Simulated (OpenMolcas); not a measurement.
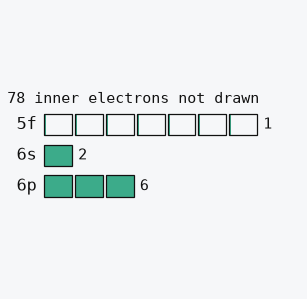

The outer shells of the leading configuration of the lowest level: a box for each of the 2l + 1 orbitals, shaded by the share of the shell that is filled, with the electron count at the right.

Run report: Pa⁴⁺ complex, multiconfigurational calculation

System: Pa⁴⁺ with 6 ligands (H2O; octahedron, 2.26 Å), with no charges around it.
Method: state-averaged CASSCF, active space 1 electron in the shell 5f, basis ANO-RCC-VDZP on the metal and ANO-RCC-VDZP on the ligands, DKH2 scalar Hamiltonian, spin-orbit coupling by RASSI with atomic mean-field integrals (OpenMolcas).

The input:
```
&GATEWAY
Coord
19

Pa 0.0 0.0 0.0
O 2.260000 0.000000 0.000000
H 2.836978 0.779741 0.000000
H 2.836978 -0.779741 0.000000
O 0.000000 2.260000 0.000000
H 0.000000 2.836978 0.779741
H 0.000000 2.836978 -0.779741
O -2.260000 0.000000 0.000000
H -2.836978 0.779741 0.000000
H -2.836978 -0.779741 0.000000
O 0.000000 -2.260000 0.000000
H 0.000000 -2.836978 0.779741
H 0.000000 -2.836978 -0.779741
O 0.000000 0.000000 2.260000
H 0.779741 0.000000 2.836978
H -0.779741 0.000000 2.836978
O 0.000000 0.000000 -2.260000
H 0.779741 0.000000 -2.836978
H -0.779741 0.000000 -2.836978
Basis=Pa.ANO-RCC-VDZP,H.ANO-RCC-VDZP,O.ANO-RCC-VDZP
Group=XYZ
NoMove
AngMom=0.0 0.0 0.0
AMFI
RICD
&SEWARD
&RASSCF
FileOrb=start.orb
Symmetry=2
Spin=2
nActEl=1 0 0
Inactive=36 37
Ras2=0 7
CIRoot=7 7 1
SDav=7
CIMx=300
Iter=150 100
PrWF=0.3
OrbListing=Nothing
MaxOrb=0
LevShft=1.0
>>> COPY $Project.JobIph JOB001
&RASSI
NrOfJobIphs=1 7
1 2 3 4 5 6 7
IphNames
JOB001
EJob
SpinOrbit
DIPRint=1.0
SOCoupling=1000.0
Subsets=2
Property=9
'ANGMOM' 1 'ANGMOM' 2 'ANGMOM' 3 'MLTPL  1' 1 'MLTPL  1' 2 'MLTPL  1' 3
'AMFI' 1 'AMFI' 2 'AMFI' 3
SOProperty=3
'ANGMOM' 1 'ANGMOM' 2 'ANGMOM' 3
```

The file start.orb holds starting orbitals from an earlier step. A driver script formed the levels outside the program, from RASSI's spin-orbit matrix and the active-space energies, averaged over the components of each term or state.

Hardware: 1 thread of Arm Neoverse V1, 24 GiB of memory available, shared host.

Launched with:
```bash
OMP_NUM_THREADS=1 MOLCAS_MEM=2457 MOLCAS_PROJECT=a pymolcas a.inp > a.log  # once for each step of the input, in one work folder
```

Output (extracts):
```
--- SEWARD ---
Basis set label: PA.ANO-RCC...8S7P5D3F1G.

      Electronic valence basis set:
      ------------------
      Associated Effective Charge  91.000000 au
      Associated Actual Charge     91.000000 au
      Nuclear Model: Point charge

      Shell  nPrim  nBasis  Cartesian Spherical Contaminant
         s      27       8        X
         p      24       7        X
         d      18       5                 X
         f      14       3                 X
         g       6       1                 X
                  Relativistic Douglas-Kroll-Hess integrals:
                    - DKH order of Hamiltonian: 2
                    - DKH order of Properties : 0
                  Atomic mean-field integrals
--- RASSCF ---
Wave function specifications:
      -----------------------------

      Number of closed shell electrons         146
      Number of electrons in active shells       1
      Max number of holes in RAS1 space          0
      Max nr of electrons in RAS3 space          0
      Number of inactive orbitals               73
      Number of active orbitals                  7
      Number of secondary orbitals             148
      Spin quantum number                      0.5
      State symmetry                             2
Orbital specifications:
      -----------------------

      Symmetry species                           1   2
                                                ag  au
      Frozen orbitals                            0   0
      Inactive orbitals                         36  37
      Active orbitals                            0   7
      RAS1 orbitals                              0   0
      RAS2 orbitals                              0   7
      RAS3 orbitals                              0   0
      Secondary orbitals                        78  70
      Deleted orbitals                           0   0
      Number of basis functions                114 114
      Number of CSFs                             7
      Number of root(s) required                 7
      Iter CI   SX   CI       RASSCF       Energy    max ROT     max BLB   max BLB  Level Ln srch  Step   QN
          iter iter root      energy       change     param      element    value   shift minimum  type update
 Nr of preliminary CI iterations:   1
      Total energies have been shifted. Add               -27000.00 au
        1   1   11    0  -632.58459157    0.00E+00  -8.01E-02   32  50 1  2.32E-01*  0.53   0.00    SX    NO
        2   1   10    0  -632.92151348   -3.37E-01*  3.11E-02   32  50 1  1.12E-01*  0.72   0.00    SX    NO
        3   1   10    0  -632.97832531   -5.68E-02*  1.57E-02   33  48 1  5.14E-02*  0.76   0.00    SX    NO
        4   1   10    0  -632.99304508   -1.47E-02*  9.33E-03   33  41 2  2.68E-02*  0.78   0.00    SX    NO
        5   1    9    0  -632.99768903   -4.64E-03*  1.19E-02   33  41 2  1.66E-02*  0.79   2.38    LS   YES
        6   1    9    0  -633.00005369   -2.36E-03*  2.18E-03   33  48 1 -5.29E-03*  0.80   1.09    QN   YES
        7   1    8    0  -633.00029546   -2.42E-04*  1.90E-03   32  50 1 -3.86E-03*  0.79   1.89    LS   YES
        8   1    8    0  -633.00036334   -6.79E-05*  1.06E-03   32  50 1 -2.63E-03*  0.79   1.01    QN   YES
        9   1    8    0  -633.00039573   -3.24E-05*  5.21E-04   33  48 1 -8.75E-04*  0.79   1.49    LS   YES
       10   1    7    0  -633.00039966   -3.92E-06* -2.65E-04   31  64 1  6.68E-04*  0.79   1.00    QN   YES
       11   1    7    0  -633.00040280   -3.14E-06* -1.55E-04   34  46 1 -2.69E-04*  0.79   1.58    LS   YES
       12   1    7    0  -633.00040327   -4.68E-07* -5.58E-05   22  57 2  1.69E-04*  0.79   0.96    QN   YES
       13   1    6    0  -633.00040346   -1.92E-07* -3.91E-05   33  41 2 -7.57E-05   0.79   1.70    LS   YES
       14   1    6    0  -633.00040350   -3.94E-08*  2.43E-05   19  49 1  5.23E-05   0.79   1.01    QN   YES
       15   1    5    0  -633.00040352   -2.67E-08* -2.17E-05   34  46 1 -2.91E-05   0.79   1.49    QN   YES
       16   1    5    0  -633.00040353   -8.01E-09  -8.89E-06   35  47 1 -1.06E-05   0.79   1.23    QN   YES
      Convergence after 16 iterations
       17   1    5    0  -633.00040353   -1.07E-09  -8.89E-06   20  50 1 -4.84E-06   0.79   1.23    QN   YES
      Natural orbitals and occupation numbers for root  1
      sym 2:   0.000000   1.000000   0.000000  -0.000000  -0.000000  -0.000000   0.000000
      Natural orbitals and occupation numbers for root  2
      sym 2:   0.000000   0.000000   0.000000  -0.000000  -0.000000   1.000000   0.000000
      Natural orbitals and occupation numbers for root  3
      sym 2:   0.000000   0.000000  -0.000000   0.000000   1.000000  -0.000000   0.000000
::    RASSCF root number  1 Total energy: -27633.01589249
::    RASSCF root number  2 Total energy: -27633.00850742
::    RASSCF root number  3 Total energy: -27633.00850742
::    RASSCF root number  4 Total energy: -27633.00850742
::    RASSCF root number  5 Total energy: -27632.98713666
::    RASSCF root number  6 Total energy: -27632.98713666
::    RASSCF root number  7 Total energy: -27632.98713666
--- RASSI ---
SPIN-FREE ENERGIES:
  (Shifted by EMIN (a.u.) =     -27633.0158924906)

 SF State       Relative EMIN(au)   Rel lowest level(eV)    D:o, cm**(-1)

     1             0.0000000000        0.0000000000              0.0000
     2             0.0073850749        0.2009581252           1620.8366
     3             0.0073850749        0.2009581252           1620.8366
     4             0.0073850749        0.2009581252           1620.8366
     5             0.0287558272        0.7824859205           6311.1746
     6             0.0287558272        0.7824859205           6311.1746
     7             0.0287558272        0.7824859205           6311.1746
     Dipole printing threshold changed to   1.00000000E+00
Eigenvalues of complex Hamiltonian:
   -----------------------------------
  (Shifted by EMIN (a.u.) =     -27633.0158924906)

 SO State       Relative EMIN(au)   Rel lowest level(eV)    D:o, cm**(-1)

     1            -0.0116095684        0.0000000000              0.0000
     2            -0.0116095684        0.0000000000              0.0000
     3             0.0014784957        0.3561443668           2872.4980
     4             0.0014784957        0.3561443668           2872.4980
     5             0.0014784956        0.3561443654           2872.4980
     6             0.0014784956        0.3561443654           2872.4980
     7             0.0151902739        0.7292608603           5881.8855
     8             0.0151902739        0.7292608603           5881.8855
     9             0.0316213998        1.1763745740           9488.1008
    10             0.0316213998        1.1763745734           9488.1008
    11             0.0316213998        1.1763745740           9488.1008
    12             0.0316213998        1.1763745734           9488.1008
    13             0.0386422099        1.3674205488          11028.9905
    14             0.0386422099        1.3674205488          11028.9905
Weights of the five most important spin-orbit-free states for each spin-orbit state.

 SO State  Total energy (au)           Spin-free states, spin, and weights
 -------------------------------------------------------------------------------------------------------
    1        -0.011610       1 0.5  0.5680    2 0.5  0.1432    4 0.5  0.1432    3 0.5  0.1432    5 0.5  0.0009
    2        -0.011610       1 0.5  0.5680    2 0.5  0.1432    4 0.5  0.1432    3 0.5  0.1432    5 0.5  0.0009
    3         0.001478       2 0.5  0.3936    4 0.5  0.2960    7 0.5  0.1618    3 0.5  0.0534    5 0.5  0.0533
    4         0.001478       2 0.5  0.3936    4 0.5  0.2960    7 0.5  0.1618    3 0.5  0.0534    5 0.5  0.0533
    5         0.001478       3 0.5  0.4419    4 0.5  0.1994    6 0.5  0.1295    5 0.5  0.1180    2 0.5  0.1018
    6         0.001478       3 0.5  0.4419    4 0.5  0.1994    6 0.5  0.1295    5 0.5  0.1180    2 0.5  0.1018
    7         0.015190       1 0.5  0.4307    2 0.5  0.1898    3 0.5  0.1898    4 0.5  0.1898    6 0.5  0.0000
    8         0.015190       1 0.5  0.4307    2 0.5  0.1898    3 0.5  0.1898    4 0.5  0.1898    6 0.5  0.0000
    9         0.031621       6 0.5  0.3193    7 0.5  0.2520    5 0.5  0.1718    4 0.5  0.1315    3 0.5  0.0816
   10         0.031621       5 0.5  0.3236    7 0.5  0.2434    6 0.5  0.1761    2 0.5  0.1275    3 0.5  0.0897
   11         0.031621       6 0.5  0.3193    7 0.5  0.2520    5 0.5  0.1718    4 0.5  0.1315    3 0.5  0.0816
   12         0.031621       5 0.5  0.3236    7 0.5  0.2434    6 0.5  0.1761    2 0.5  0.1275    3 0.5  0.0897
```

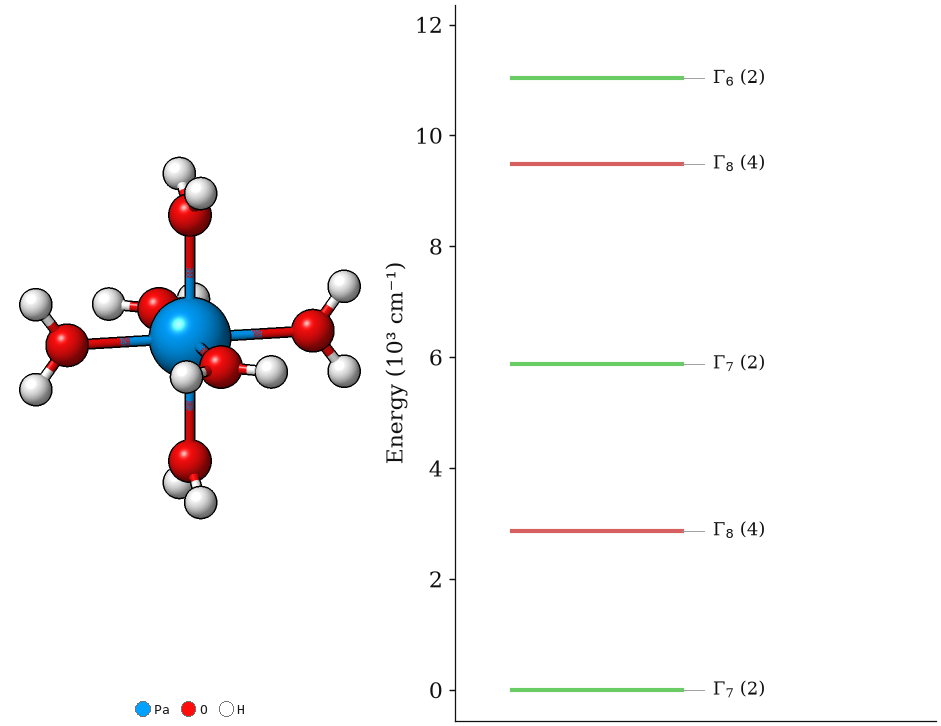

Pa⁴⁺ (5f) with 6 ligands, H₂O, at 2.26 Å (arrangement: octahedron, Th), and its levels. Labels give the representation in O, Td, D4 or D3 as the site allows (double group for half-integer spin) where it could be assigned and, in brackets, the degeneracy; spin-free states, where drawn, share the zero of the spin-orbit levels. The ground level is Γ₇, a Kramers doublet, 100 % from states of spin multiplicity 2, effective J = 2.61, with |mJ| = 3/2 the largest share (82 %). Its principal g values are 1.13, 1.13 and 1.13, isotropic. The next level lies at 2,870 cm⁻¹ (Γ₈). The lowest J multiplet spreads over 2,870 cm⁻¹. The active orbitals hold 94 to 100 % metal character (Löwdin), and the Mulliken charge of the metal is +3.25.

Results in brief:

| quantity | value |
| --- | --- |
| outcome | converged |
| energy of the lowest spin-free term | −27633.01589 hartree |
| energy of the lowest spin-orbit level | −27633.02750 hartree |
| largest spread among components of a term | 0.0 cm⁻¹ |
| wall time | 44 s |
| peak memory | 1.3 GiB |

Notes:

Caveats: covalent bonds, ligand orbitals missing from the active space; distances are set from ionic radii, not optimised.
